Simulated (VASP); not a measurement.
**How biaxial strain in the (111) plane changes HfC (Fm-3m)**

Wanted: the elastic response of HfC to biaxial strain in the (111) plane, with a fit that predicts a row left out.

Main program and level: VASP 6.6.1; PBEsol; plane waves and PAW (Hf_sv_GW, C); cell typed or built by script, in the first sound run; inputs show where later runs differ.

## Step 1: The starting structure

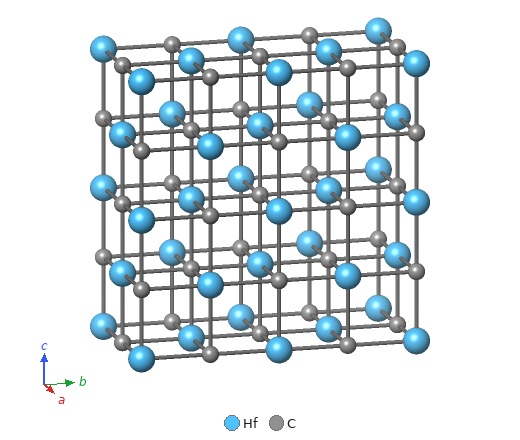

Start, viewed slightly off an axis; hafnium blue, carbon grey. 1×2×2 cells are drawn. This picture shows the conventional cell, with its axes. Some periodic images of atoms are drawn too.

## Step 2: Relax the crystal, PBEsol

The series starts from the cell that this level prefers, so that zero strain is near zero stress.

This step took 2 runs in a row; the last is shown.

Level: PBEsol; plane waves and PAW (Hf_sv_GW, C); cell typed or built by script.

INCAR reads:

```
SYSTEM = HfC
PREC = Accurate
ENCUT = 600
EDIFF = 1E-07
NELM = 120
ISMEAR = 1
SIGMA = 0.15
LREAL = .FALSE.
ALGO = Normal
GGA = PS
NBANDS = 14
LASPH = .TRUE.
LORBIT = 11
LWAVE = .FALSE.
LCHARG = .FALSE.
KPAR = 8
IBRION = 2
NSW = 40
ISIF = 3
EDIFFG = -0.005
POTIM = 0.4
```

POSCAR reads:

```
HfC
1.0
    0.0000000000      2.3059103484      2.3059103484
    2.3059103484      0.0000000000      2.3059103484
    2.3059103484      2.3059103484      0.0000000000
Hf C
1 1
Direct
    0.0000000000      0.0000000000      0.0000000000
    0.5000000000      0.5000000000      0.5000000000
```

KPOINTS reads:

```
Automatic mesh
0
Gamma
19 19 19
0 0 0
```

Potentials, in the order of the species: Hf_sv_GW and C (PBE family, release 64).

Launch:

```console
$ mpirun -np 8 vasp_std
```

The log of the run:

```text
[banner, memory and clock lines left out]
running    8 mpi-ranks, on    1 nodes
[...]
|                                                                             |
|           W    W    AA    RRRRR   N    N  II  N    N   GGGG   !!!           |
|           W    W   A  A   R    R  NN   N  II  NN   N  G    G  !!!           |
|           W    W  A    A  R    R  N N  N  II  N N  N  G       !!!           |
|           W WW W  AAAAAA  RRRRR   N  N N  II  N  N N  G  GGG   !            |
|           WW  WW  A    A  R   R   N   NN  II  N   NN  G    G                |
|           W    W  A    A  R    R  N    N  II  N    N   GGGG   !!!           |
|                                                                             |
|     For optimal performance we recommend to set                             |
|       NCORE = 2 up to number-of-cores-per-socket                            |
|     NCORE specifies how many cores store one orbital (NPAR=cpu/NCORE).      |
|     This setting can greatly improve the performance of VASP for DFT.       |
[...]
|     You enforced a specific xc type in the INCAR file but a different       |
|     [... a line on the potential file left out ...]
|     I HOPE YOU KNOW WHAT YOU ARE DOING!                                     |
|                                                                             |

 LDA part: xc-table for (Slater+PW92), standard interpolation
 POSCAR, INCAR and KPOINTS ok, starting setup
[...]
entering main loop
       N       E                     dE             d eps       ncg     rms          rms(c)
DAV:   1     0.824823828789E+02    0.82482E+02   -0.95768E+03  6160   0.125E+03
DAV:   2    -0.251183946726E+02   -0.10760E+03   -0.99372E+02  8152   0.271E+02
DAV:   3    -0.289998053624E+02   -0.38814E+01   -0.38547E+01  7654   0.522E+01
DAV:   4    -0.290140878301E+02   -0.14282E-01   -0.14276E-01  6988   0.369E+00
[...]
DAV:  13    -0.250011924599E+02    0.10995E-05   -0.46738E-06  7318   0.136E-02    0.399E-02
DAV:  14    -0.250011923151E+02    0.14479E-06   -0.39463E-07  6538   0.504E-03    0.137E-02
DAV:  15    -0.250011922579E+02    0.57233E-07   -0.45063E-08  3284   0.175E-03
   1 F= -.25001192E+02 E0= -.25001320E+02  d E =-.250012E+02
[...]
reached required accuracy - stopping structural energy minimisation
```

It took 39 s on 8 MPI ranks of AMD EPYC 7R43, shared host; peak memory 1.9 GiB.

The logs omit lines about the potential files and the build; timing stands in the text.

OUTCAR, selected parts (step 2):

```text
  Total       -0.0021636     -0.0021636     -0.0021636      0.0000000      0.0000000     -0.0000000
  in kB       -0.1413606     -0.1413606     -0.1413606      0.0000000      0.0000000     -0.0000000
  external PRESSURE =      -0.1413606 kB  Pullay stress =       0.0000000 kB

 POSITION                                       TOTAL-FORCE (eV/Angst)
 -----------------------------------------------------------------------------------
      0.00000      0.00000      0.00000         0.000000      0.000000     -0.000000
      2.30591      2.30591      2.30591        -0.000000     -0.000000      0.000000
 -----------------------------------------------------------------------------------
    total drift:                                0.000000      0.000000      0.000000

  FREE ENERGIE OF THE ION-ELECTRON SYSTEM (eV)
  ---------------------------------------------------
  free  energy   TOTEN  =       -25.0011922579 eV

  energy  without entropy=      -25.0015769702  energy(sigma->0) =      -25.00132050

 reached required accuracy - stopping structural energy minimisation

[... 3 further parts left out ...]
[key lines of the parts left out:]
E-fermi :   9.5605
```

Read from the output:

```
energy(sigma→0) of the program : -25.0013 eV
stress, compression positive   : -0.01 along [111], -0.01 across it (mean), GPa
volume                         : 24.522 Å³
ionic steps                    : 1
```

## Step 3: Strain along the normal, PBEsol

One member in full: the plane is strained by -1 %, and the strain along the normal is moved by secant steps until the normal stress is under 0.012 GPa or five steps are spent; the atoms relax at each step.

This step took 3 runs, each at a new trial strain with the atoms of the one before; the last is shown.

Level: PBEsol; plane waves and PAW (Hf_sv_GW, C); cell typed or built by script.

Changes to INCAR since step 2:

```diff
@@ -15,7 +15,7 @@
 LCHARG = .FALSE.
-KPAR = 8
-IBRION = 2
-NSW = 40
-ISIF = 3
-EDIFFG = -0.005
-POTIM = 0.4
+KPAR = 2
+IBRION = 1
+NSW = 25
+ISIF = 2
+EDIFFG = -0.004
+POTIM = 0.3
```

POSCAR reads:

```
HfC
1.0
    0.0241297310      2.3069809760      2.3069809760
    2.3069809760      0.0241297310      2.3069809760
    2.3069809760      2.3069809760      0.0241297310
Hf C
1 1
Direct
    0.0000000000      0.0000000000      0.0000000000
    0.5000000000      0.5000000000      0.5000000000
```

KPOINTS is that of step 2.

Launch:

```console
$ mpirun -np 2 vasp_std
```

The log of the run:

```text
[banner, memory and clock lines left out]
running    2 mpi-ranks, on    1 nodes
[...]
[... a notice as in an earlier step ...]

 LDA part: xc-table for (Slater+PW92), standard interpolation
 POSCAR, INCAR and KPOINTS ok, starting setup
[...]
entering main loop
       N       E                     dE             d eps       ncg     rms          rms(c)
DAV:   1     0.829889151090E+02    0.82989E+02   -0.96610E+03 18768   0.126E+03
DAV:   2    -0.250894053116E+02   -0.10808E+03   -0.99903E+02 24834   0.273E+02
DAV:   3    -0.289636410743E+02   -0.38742E+01   -0.38480E+01 23368   0.521E+01
DAV:   4    -0.289775257433E+02   -0.13885E-01   -0.13882E-01 21316   0.366E+00
[...]
DAV:  13    -0.249923592197E+02    0.13481E-05   -0.37299E-06 22396   0.125E-02    0.314E-02
DAV:  14    -0.249923590527E+02    0.16698E-06   -0.29576E-07 19780   0.454E-03    0.105E-02
DAV:  15    -0.249923590316E+02    0.21116E-07   -0.44352E-08 10010   0.168E-03
   1 F= -.24992359E+02 E0= -.24992453E+02  d E =-.249924E+02
 BRION: g(F)=  0.625E-62 g(S)=  0.000E+00
 reached required accuracy - stopping structural energy minimisation
```

Elapsed: 3.3 min, on 2 MPI ranks; peak memory 0.83 GiB.

OUTCAR, selected parts (step 3):

```text
  Total        0.5675881      0.5675881      0.5675881     -0.2837941     -0.2837941     -0.2837941
  in kB       37.6226459     37.6226459     37.6226459    -18.8113226    -18.8113226    -18.8113226
  external PRESSURE =      37.6226459 kB  Pullay stress =       0.0000000 kB

 POSITION                                       TOTAL-FORCE (eV/Angst)
 -----------------------------------------------------------------------------------
      0.00000      0.00000      0.00000         0.000000     -0.000000     -0.000000
      2.31905      2.31905      2.31905        -0.000000      0.000000      0.000000
 -----------------------------------------------------------------------------------
    total drift:                                0.000000      0.000000      0.000000

  FREE ENERGIE OF THE ION-ELECTRON SYSTEM (eV)
  ---------------------------------------------------
  free  energy   TOTEN  =       -24.9923590316 eV

  energy  without entropy=      -24.9926403464  energy(sigma->0) =      -24.99245280

[... 1 part as in an earlier step ...]

[... 3 further parts left out ...]
[key lines of the parts left out:]
E-fermi :   9.7305
```

Read from the output:

- energy(sigma→0) of the program: -24.9925 eV
- stress, compression positive: 0.00 along [111], 5.64 across it (mean), GPa
- ionic steps: 1

## Step 4: The whole series

The other members went through these steps as far as the tables show, with the same cutoff and, step by step, the same mesh; 21 runs are not shown. The session took 2.5 core hours (wall time by ranks) on a shared machine.

```
in-plane strain (%)  strain along the normal (%)  in-plane stress, tension positive (GPa)  energy above the unstrained row (meV/atom)
             -2.000                        1.146                                  -11.697                                      17.761
             -1.500                        0.857                                   -8.619                                       9.954
             -1.000                        0.570                                   -5.643                                       4.433
             -0.500                        0.281                                   -2.771                                       1.142
                  0                       -0.003                                    0.010                                       0.000
              0.500                       -0.287                                    2.700                                       0.953
              1.000                       -0.570                                    5.302                                       3.945
              1.500                       -0.852                                        ?                                           ?
              2.000                       -1.136                                   10.238                                      15.812
```

## Step 5: Stress from the known rows

Fitting a parabola to the 8 known rows (e: strain in %) gives stress = − 0.1850 e² + 5.480 e + 0.01230 in GPa; the residuals are 0.0062 GPa r.m.s.

At e = 1.5 this predicts 7.816 GPa.

## Step 6: The withheld row

The calculation gives 7.818 GPa, so the prediction is 0.002 GPa too low.

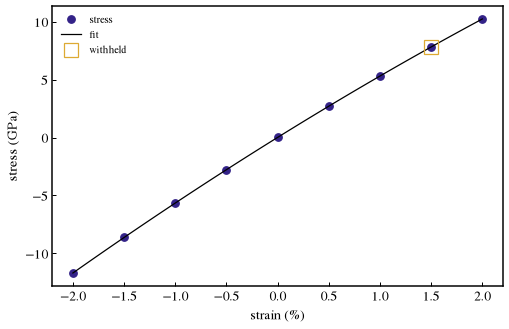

The rows, the fit and the withheld row.

Slopes at zero strain, from cubics through all rows: strain ratio -0.569, stress over strain 547 GPa.

## Step 7: Outcome

| Quantity | Value |
| --- | --- |
| error of the predicted stress | -0.002 GPa |
| ratio of normal to in-plane strain | -0.569 |
| biaxial modulus | 547 GPa |

In words: As a check, the curvature of the energy gives 547 GPa for the same modulus (energy per volume = M × strain²), 0 % from the slope of the stress. The energy also has a linear term worth 0.11 GPa that the stress column lacks, a mark of the finite basis or of the smearing. These are static values: temperature and zero-point motion are left out. In a metal the slopes also depend on mesh and smearing, which were held through the series.

[Lines on the potential files, build, host, timing and source positions are cut from VASP's logs without a mark.]

[Logs are printed without paths, hosts, clocks, repeated set-up lines and the standing remarks that a program may print on its own settings, such as how far it seeks lower states.]

[Hosts, paths, dates, database ids (printed as entryN), source tags and the programs' standing remarks are cut or masked in the printed files.]

[In band tables of VASP the shares of atoms and orbitals are scaled to a sum of 1 inside the atoms' spheres.]
